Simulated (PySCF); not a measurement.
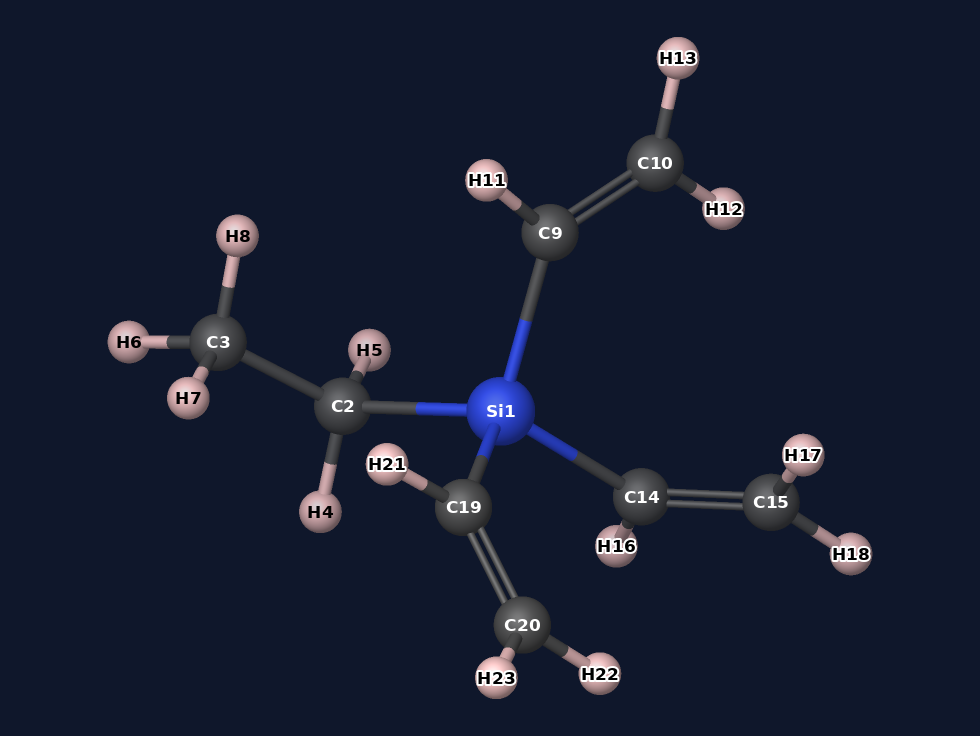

Computed geometry: PBE0-D3(BJ)/def2-SVP optimisation. No frequency run is at hand to confirm it as a minimum. Method: B3LYP/pcJ-1 indirect spin-spin coupling, non-relativistic, gas phase (PySCF 2.14.0). Isotopes: 13C, 1H, 29Si.

Give the spin–spin coupling constants of these pairs, with the number of bonds between them: Si1/C2, Si1/C9, Si1/H21, Si1/C10, Si1/H11, Si1/C20, Si1/H12, Si1/H8, Si1/H13, Si1/H17.

```json
{"pair": "Si1, C2", "bonds apart": "1", "J (Hz)": "−54.4"}
{"pair": "Si1, C9", "bonds apart": "1", "J (Hz)": "−67.6"}
{"pair": "Si1, H21", "bonds apart": "2", "J (Hz)": "−9.2"}
{"pair": "Si1, C10", "bonds apart": "2", "J (Hz)": "−1.6"}
{"pair": "Si1, H11", "bonds apart": "2", "J (Hz)": "−9.0"}
{"pair": "Si1, C20", "bonds apart": "2", "J (Hz)": "−1.8"}
{"pair": "Si1, H12", "bonds apart": "3", "J (Hz)": "−9.4"}
{"pair": "Si1, H8", "bonds apart": "3", "J (Hz)": "−3.2"}
{"pair": "Si1, H13", "bonds apart": "3", "J (Hz)": "−17.2"}
{"pair": "Si1, H17", "bonds apart": "3", "J (Hz)": "−8.9"}
```

Cost: the B3LYP/pcJ-1 indirect spin-spin coupling run behind this (23 atoms in its input) took 81 s of wall time on 2 threads of Intel Xeon 6975P-C, with a peak memory of 2.3 GiB. The host was shared, so the time is rough.
